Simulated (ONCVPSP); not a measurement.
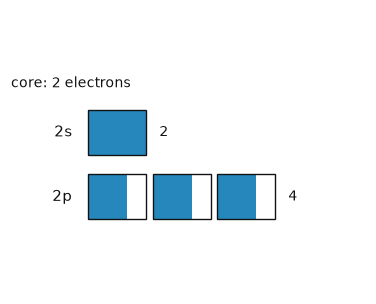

The valence shells of the reference configuration: a box for each of the 2l + 1 orbitals, shaded by the share of the shell that is filled, with the electron count at the right.

**Pseudopotential generation for O**

- system: oxygen (O, Z = 8), core [He], reference valence 2s2 2p4, valence charge 6.
- method: ONCV potential, PBEsol, scalar-relativistic, made with ONCVPSP 4.0.1

**Input**
```
# ATOM AND REFERENCE CONFIGURATION
# atsym  z   nc   nv     iexc    psfile
  O 8.00    1    2  -116133      upf
#
#   n    l    f
    1    0    2.00
    2    0    2.00
    2    1    4.00
#
# PSEUDOPOTENTIAL AND OPTIMIZATION
# lmax
    2
#
#   l,   rc,      ep,       ncon, nbas, qcut
    0    0.60    0.00    4    7   11.90
    1    2.05    0.00    4    8    7.70
    2    1.65    0.06    4    7    6.10
#
# LOCAL POTENTIAL
# lloc, lpopt,  rc(5),   dvloc0
    4    5    0.40    3.00
#
# VANDERBILT-KLEINMAN-BYLANDER PROJECTORs
# l, nproj, debl
    0    1    2.50
    1    2    1.70
    2    1    1.50
#
# MODEL CORE CHARGE
# icmod, fcfact, rcfact
    3    1.50    1.00
#
# LOG DERIVATIVE ANALYSIS
# epsh1, epsh2, depsh
   -2.00    5.00    0.02
#
# OUTPUT GRID
# rlmax, drl
    6.00    0.01
#
# TEST CONFIGURATIONS
# ncnf
    4
# nvcnf
#   n    l    f
    2
    2    0    2.00
    2    1    3.00
#
    2
    2    0    2.00
    2    1    2.00
#
    2
    2    0    2.00
    2    1    1.00
#
    2
    2    0    2.00
    2    1    0.00
#
```

Hardware: 1 CPU thread, shared host.

Launched with:
```bash
oncvpsp.x < O.dat > O.out
```

**Output (extracts)**
```
ONCVPSP  (Optimized Norm-Conservinng Vanderbilt PSeudopotential)
scalar-relativistic version 4.0.1

#   n    l    f        energy (Ha)
    1    0    2.00    -1.8844056E+01
    2    0    2.00    -8.7494968E-01
    2    1    4.00    -3.2979645E-01

Reference configufation results
  iterations    23
  all-electron total energy (Ha)   -7.47488464D+01

Begin loop to  construct optimized pseudo wave functions
and semi-local pseudopoentials for all angular momenta

Calculating optimized projector #   1

 for l=   0

    Fraction of norm inside rc  0.113196
    Optimizing pswf for qcut=  11.88 a_B^-1,  ecut=  70.53 Ha
    Residual kinetic energy error=  3.01D-03 Ha

    Energy error per electron        Cutoff
         Ha          eV             Ha
         0.01000     0.27211       27.56
         0.00100     0.02721      243.00
         0.00010     0.00272      339.49
         0.00001     0.00027      490.54

   Wellstate for l =  1  n =  4
     eigenvalue =   1.3702
     asymptotic potential =   1.8702
     half-point radius =  4.2980

Calculating optimized projector #   1

 for l=   1

    Fraction of norm inside rc  0.870781
    Optimizing pswf for qcut=   7.70 a_B^-1,  ecut=  29.66 Ha
    Residual kinetic energy error=  5.21D-08 Ha

    Energy error per electron        Cutoff
         Ha          eV             Ha
         0.01000     0.27211       14.74
         0.00100     0.02721       18.86
         0.00010     0.00272       22.20
         0.00001     0.00027       24.84

Calculating optimized projector #   2

 for l=   1

    Fraction of norm inside rc  0.193660
    Optimizing pswf for qcut=   7.70 a_B^-1,  ecut=  29.66 Ha
    Residual kinetic energy error=  9.60D-07 Ha

    Energy error per electron        Cutoff
         Ha          eV             Ha
         0.01000     0.27211       15.56
         0.00100     0.02721       20.41
         0.00010     0.00272       24.13
         0.00001     0.00027       26.86

   Wellstate for l =  2  n =  3
     eigenvalue =   0.0600
     asymptotic potential =   0.5600
     half-point radius = 32.8811

Calculating optimized projector #   1

 for l=   2

    Fraction of norm inside rc  0.000059
    Optimizing pswf for qcut=   6.09 a_B^-1,  ecut=  18.55 Ha
    Residual kinetic energy error=  8.59D-09 Ha

    Energy error per electron        Cutoff
         Ha          eV             Ha
         0.01000     0.27211        0.03
         0.00100     0.02721        0.19
         0.00010     0.00272        0.56
         0.00001     0.00027        2.69

Construct Vanderbilt / Kleinmman-Bylander projectors

B matrix Hermiticity error, ll=   1
   1   2   -5.6700E-05

  Orthonormal projector coefficients -8.4922E+00 -1.3118E+00

Model core correction analysis
  based on d2Exc/dn_idn_j

d2excae - all-electron derivatives

   -5.267672D-02   -4.559931D-02
   -4.560118D-02   -4.423572D-02

d2excps - pseudofunction derivatives with no core correction

   -5.269422D-02   -4.717047D-02
   -4.717175D-02   -4.405409D-02

rms 2nd derivative error    1.114512E-03

rmatch, rhocmatch    0.4088    7.3815

Teter function model core charge with specified parameters

d2excps - pseudofunction derivatives with core correction

   -5.205060D-02   -4.712837D-02
   -4.712942D-02   -4.399263D-02

rms 2nd derivative error    1.131887E-03

Pseudoatom total energy  -15.347882

Diagnostic tests using Vanderbilt-Kleinman-Bylander pseudopotentials
  1 or more projectors used as specified by nproj input data

   l    rcore       rmatch      e in        delta e   norm test  slope test

   0   0.6031116   0.6214234  -0.8749497   0.0000120   1.0000218   1.0000044

   1   2.0558137   2.1182327  -0.3297964  -0.0000006   1.0000379   1.0000415
   1   2.0558137   2.1182327   1.3702036   0.0000109   1.0000649   1.0000649

   2   1.6575111   1.7078368   0.0600000   0.0000048   1.0000006   1.0000006

 Testing for bound ghosts
   n   l    E NL Schr. Eq   E Basis Diag.   E Cutoff

   1   0       -0.874938       -0.479039    340.03

   2   1       -0.329797       -0.329504     71.66

 Testing for highly-localized positive-energy ghosts
       l    <radius>/rc     E Basis Diag.   E Cutoff

       2        0.354533        1.746178     65.58  WARNING - GHOST(+)

Test configuration 0

   n   l     f        eae           eps        diff
   1   0  2.0000  -18.84405558
   2   0  2.0000   -0.87494968   -0.87493765    1.20D-05
   2   1  4.0000   -0.32979645   -0.32979701   -5.62D-07

    Total energies and differences
      AE_ref= -7.47488464D+01  AE_tst= -7.47488464D+01  dif=  0.00D+00
      PS_ref= -1.53478819D+01  PS_tst= -1.53478819D+01  dif= -2.84D-14
      PSP excitation error=  2.84D-14

Test configuration 1

   n   l     f        eae           eps        diff
   1   0  2.0000  -19.53636641
   2   0  2.0000   -1.45099116   -1.44849520    2.50D-03
   2   1  3.0000   -0.89529505   -0.88560782    9.69D-03

    Total energies and differences
      AE_ref= -7.47488464D+01  AE_tst= -7.41476423D+01  dif=  6.01D-01
      PS_ref= -1.53478819D+01  PS_tst= -1.47502784D+01  dif=  5.98D-01
      PSP excitation error=  3.60D-03

Test configuration 2

   n   l     f        eae           eps        diff
   1   0  2.0000  -20.42356599
   2   0  2.0000   -2.13629191   -2.12084056    1.55D-02
   2   1  2.0000   -1.58428943   -1.54537652    3.89D-02

    Total energies and differences
      AE_ref= -7.47488464D+01  AE_tst= -7.29173588D+01  dif=  1.83D+00
      PS_ref= -1.53478819D+01  PS_tst= -1.35422249D+01  dif=  1.81D+00
      PSP excitation error=  2.58D-02

Test configuration 3

   n   l     f        eae           eps        diff
   1   0  2.0000  -21.48996181
   2   0  2.0000   -2.91170515   -2.86698613    4.47D-02
   2   1  1.0000   -2.37983204   -2.28353076    9.63D-02

    Total energies and differences
      AE_ref= -7.47488464D+01  AE_tst= -7.09436692D+01  dif=  3.81D+00
      PS_ref= -1.53478819D+01  PS_tst= -1.16334523D+01  dif=  3.71D+00
      PSP excitation error=  9.07D-02

Test configuration 4

   n   l     f        eae           eps        diff
   1   0  2.0000  -22.72444257
   2   0  2.0000   -3.76251126   -3.66764166    9.49D-02

    Total energies and differences
      AE_ref= -7.47488464D+01  AE_tst= -6.81270259D+01  dif=  6.62D+00
      PS_ref= -1.53478819D+01  PS_tst= -8.95574471D+00  dif=  6.39D+00
      PSP excitation error=  2.30D-01
```

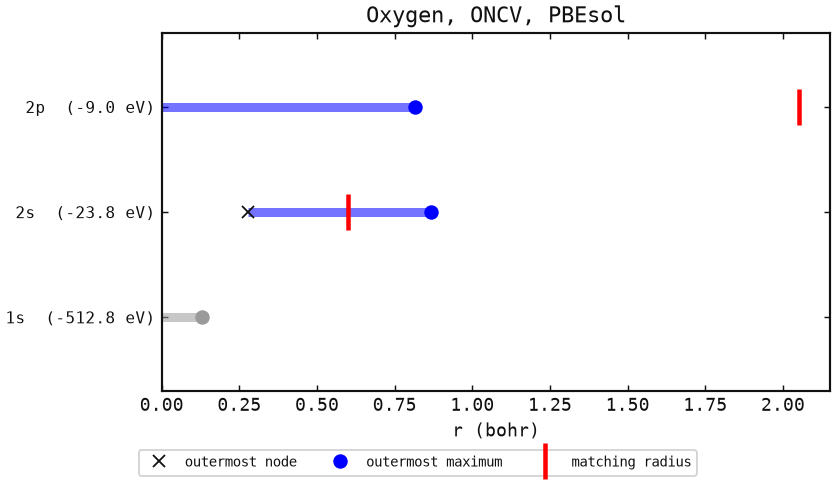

Outer shells of the all-electron reference atom: each bar runs from the outermost node (or the nucleus) to the outermost maximum of u(r); the tick is the radius chosen for the pseudo-wave. Shells without a tick have no pseudo-wave of their own. Levels, nodes and maxima are from ld1.x, scalar-relativistic.

- Radii against the shells: 2s: 0.60 bohr, between node and maximum; 2p: 2.05 bohr, outside the maximum.

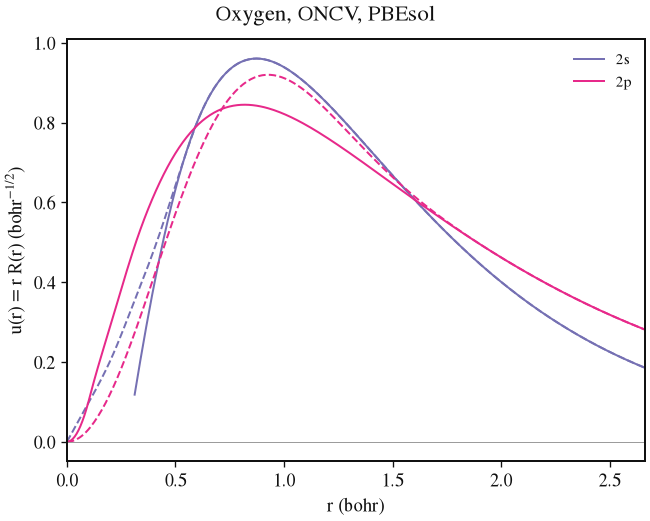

Partial waves u(r) = r R(r), all-electron (solid) and pseudo (dashed). The innermost oscillations of some all-electron curves aren't drawn. Reference configuration 2s2 2p4.

- Matching radii: 2s at 0.60 bohr; 2p at 2.05 bohr. The curves merge smoothly, so the plot gives these only roughly.
- Nodes of the pseudo-waves: 2s has no node; 2p has no node.

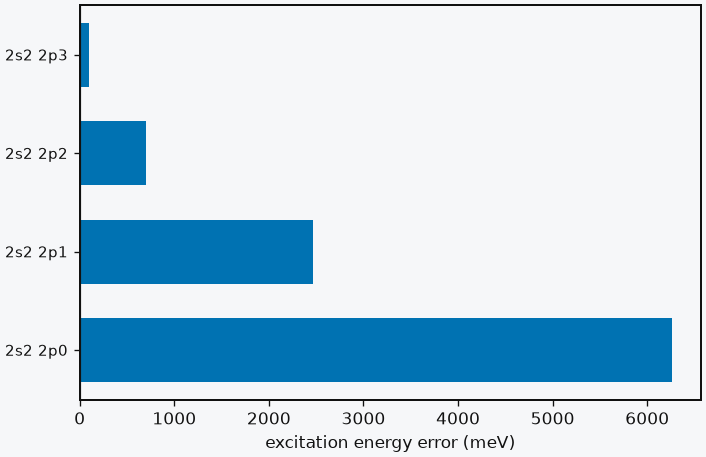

Errors, all-electron minus pseudo, of the energies of valence configurations relative to the unpolarised reference 2s2 2p4.

- Worst configuration: 2s2 2p0 (charge +4): the error is +6259 meV on an all-electron energy of +180.20 eV relative to the reference, or 3.5 %.
- Configurations within 10 meV and within 50 meV: 0 and 0 of 4.
- Errors in meV: 2s2 2p3: +98; 2s2 2p2: +702; 2s2 2p1: +2468; 2s2 2p0: +6259.

**Key numbers**

- outcome: generated
- cutoffs needed: 243 Ha and 339 Ha (the cutoffs at which the residual kinetic energy of the hardest occupied pseudo-wave falls to 1 and 0.1 mHa per electron)
- ghost test: no bound ghost flagged; GHOST(+) flagged for d at 47.5 eV
- largest excitation error: +6259 meV (all-electron minus pseudo) for 2s2 2p0, out of 4 test configurations
- rms error of d²Exc/dni dnj: 1.11 mHa without and 1.13 mHa with the model core
- range over which the phases arctan(r R′/R) at the test radius agree within 0.05 rad (a looser test near the poles than one of phase shifts): s: up to about 2.9 Ha; p: up to about 3.3 Ha; d: up to about 1.7 Ha; f: not judged, local potential alone
- wall time: 2.8 s

**Remarks**

An excitation error of 6259 meV in its own tests makes this a poorly transferable potential. The scattering phases part by more than π/2 and stay apart in p from about 4.1 Ha: a level there is either far displaced or one that only the pseudo-atom has.
